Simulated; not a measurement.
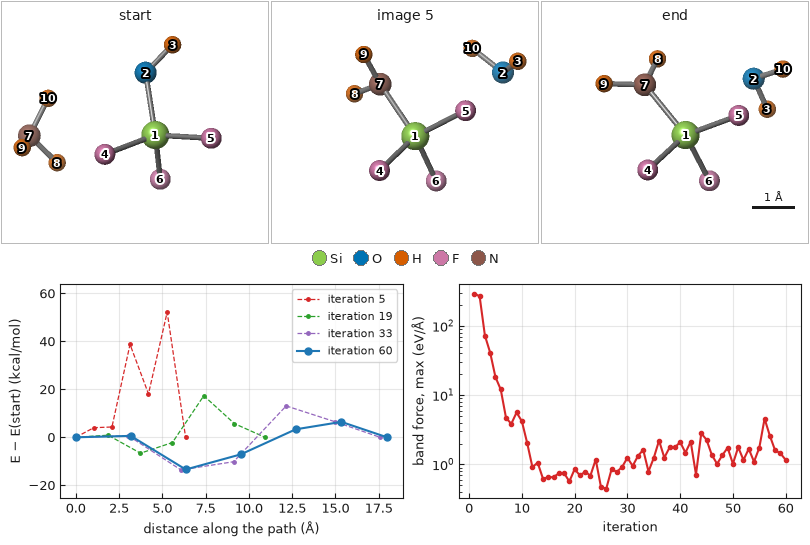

NEB run on SiNH₄OF₃, made up of SiHOF3 and NH3. Images are numbered from 0 (start) to 6 (end). The plot follows the band through its iterations. Style: ball-and-stick. Shown at a tilt.

All numbers below come from an electronic-structure code, RHF/cc-pVDZ. Settings: 5 movable images; climbing image; force threshold 0.05 eV/Å; iteration limit 60; starting path through a guess of the saddle point.

> Did the band converge, and can the barrier be trusted?

The result isn't final. The band hadn't converged when the run stopped after 60 iterations. The largest component of the band force went from 290 to 1.2 eV/Å. The barrier read from it is provisional, though the highest image hardly moved in the last two iterations. The first iteration put the highest image at 1185.8 kcal/mol. Relative to the start the highest point is image 5 at +6.4 kcal/mol and the end lies at 0.0 kcal/mol, but the profile dips to −13.4 kcal/mol at image 2 on the way, so there may be more than one step; on an unconverged band the side maxima are provisional.

Limits of the set-up: the start holds two separate molecules, 2.7 Å apart at their closest, whose relative position is a soft coordinate and is computed without a dispersion correction; Hartree-Fock leaves out electron correlation.

Cost: 3.5 min on 2 threads of AMD EPYC 9R45 96-Core Processor (Zen 5), on a shared host, peak memory 0.25 GiB.
